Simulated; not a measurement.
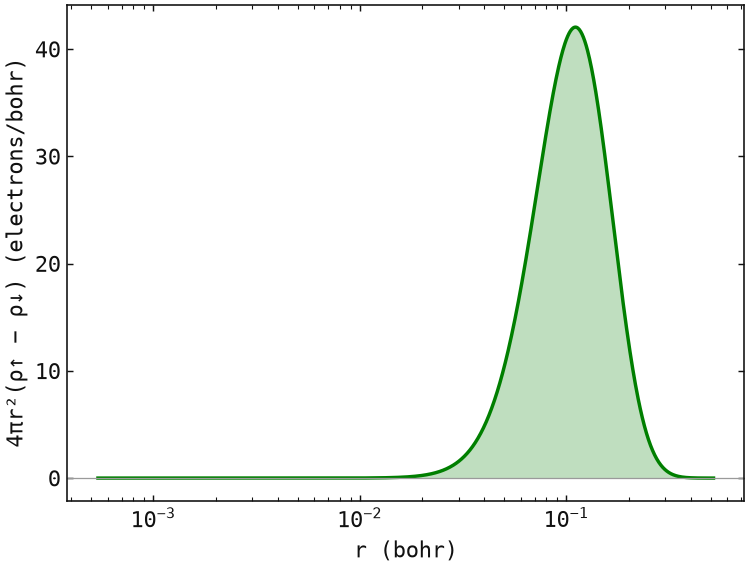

The Np⁷⁰⁺ ion in the configuration [Ar] 3d5 (high spin). Theory: non-relativistic Kohn-Sham, LB94 model potential, spin-polarised, spherical densities, point nucleus (computed with the in-house radial solver).

The plot shows the radial spin density.

> Describe it and give its main numbers.

The curve integrates to 5 unpaired electrons, held by 3d (+5). Its largest value, 42.0 electrons/bohr, lies near r = 0.11 bohr. Regions of the opposite sign are negligible. At the nucleus the spin density is −0.678 bohr⁻³.

The run behind this took 0.2 s (wall time) on one thread (processor not recorded).
